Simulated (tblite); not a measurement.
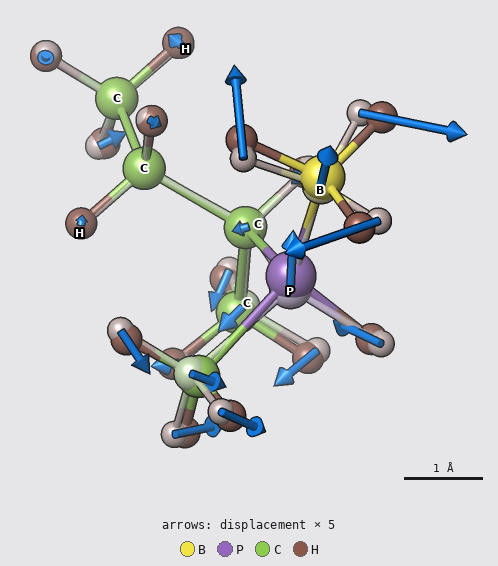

This is a relaxation of C$_{5}$H$_{16}$BP. The starting structure is drawn faded, the final one solid; blue arrows show the displacements, magnified 5 times. The two geometries are superimposed by the best rigid fit.

Style: ball-and-stick. Shown from a free direction.

All numbers below come from GFN2-xTB geometry optimisation, gas phase (tblite 0.8.0). 

**Which element moves most?**

Hydrogen: up to 0.33 Å, against 0.17 Å for boron.

**Describe the change and its energy.**

The largest moves after the best rigid fit, 0.33 Å, are those of H atoms. By element the largest moves are H 0.33 Å, B 0.17 Å, P 0.17 Å, C 0.12 Å. Some distances before and after: C–H 1.117 → 1.089 Å, C–P 1.834 → 1.859 Å, C–P 1.811 → 1.832 Å, C–C 1.545 → 1.531 Å. Among the angles between lasting bonds that change: C–P–H 108.8° → 98.3°, C–P–H 109.4° → 99.1°, B–P–H 107.8° → 117.5°. After 62 geometry steps the energy has fallen by 0.450 eV.

A run of the GFN2-xTB geometry optimisation behind this (23 atoms in its input) took 0.42 s (wall time) on one thread of Arm Neoverse V2, with a peak memory of 0.18 GiB. The host was shared with other jobs.
